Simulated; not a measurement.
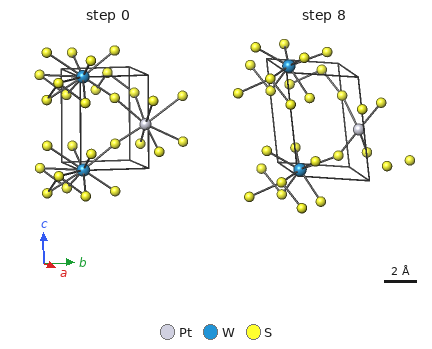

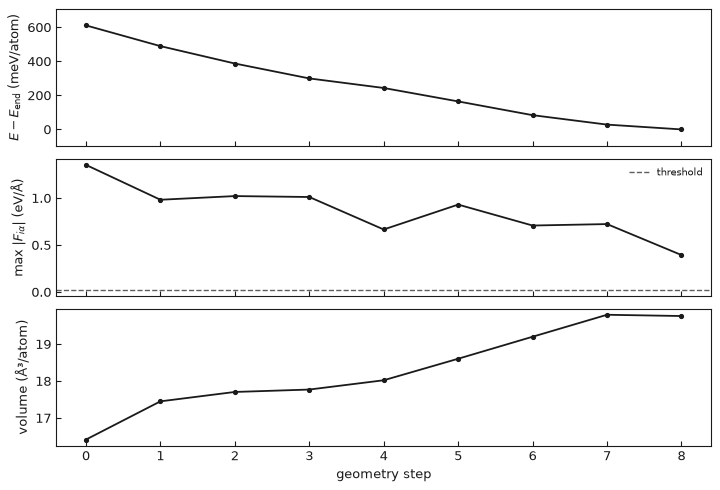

First and last geometry of a relaxation of a crystal of PtWS5 (a generated structure, set up in P1) (coarse preliminary run), with the history of the run. A ball-and-stick model of the cell of the calculation, seen slightly off an axis.

Level of theory: DFT PBE, scalar-relativistic, plane waves, PAW. Set-up: plane-wave cutoff 420 eV; k-point mesh 6 × 6 × 4; occupations gaussian; smearing width 0.2 eV; no spin polarisation; cell and atoms relaxed; force threshold 0.025 eV/Å; at most 60 steps.

Question: Did the run converge, and what did it change?

Answer: The run was cut off at its time limit before the relaxation converged, so the last structure is only a point on the way. The largest move relative to the cell is that of an S atom, 1.16 Å along [1 −3 0]. By element the largest moves are S 1.16 Å, Pt 0.62 Å, W 0.38 Å. The drawn cell changes as follows: a 4.466 → 4.697 Å (+5.2 %), b 4.391 → 4.642 Å (+5.7 %), c 5.861 → 6.529 Å (+11.4 %), α 90.0° → 100.5°, β 91.1° → 98.8°, γ 89.4° → 88.7°; the volume changes by +20.4 %. Near-neighbour distances that change, for instance: Pt–S 2.661 → 4.179 Å, S–S 2.738 → 4.197 Å, S–S 2.906 → 4.137 Å, Pt–S 2.824 → 3.985 Å. Bonds break, among them: Pt–S (2.66 → 4.18 Å), Pt–S (2.70 → 3.73 Å), Pt–S (2.82 → 3.99 Å). Bond angles that change, for instance: W–S–S 62.9° → 112.3°, W–S–S 57.7° → 106.4°, S–Pt–S 76.2° → 119.0°. The space group stays P1 (No. 1). Over 8 geometry steps the energy falls by 611 meV per atom. Largest force component: 1.4 eV/Å at the start, 0.39 eV/Å at the end. Pressure: 6.98 GPa at the start and 0.97 GPa at the end.

The PBE cell relaxation behind this (7 atoms in its input) was stopped at its time limit after 6 min of wall time on one thread of Arm Neoverse V1, with a peak memory of 0.52 GiB. The command was `dft run input.yaml --threads 1 --pin off --max-ram 2560MiB --backend cpu --events-out ev --progress --plain --runs-dir out`. The host was shared with other jobs. The program was a development build.
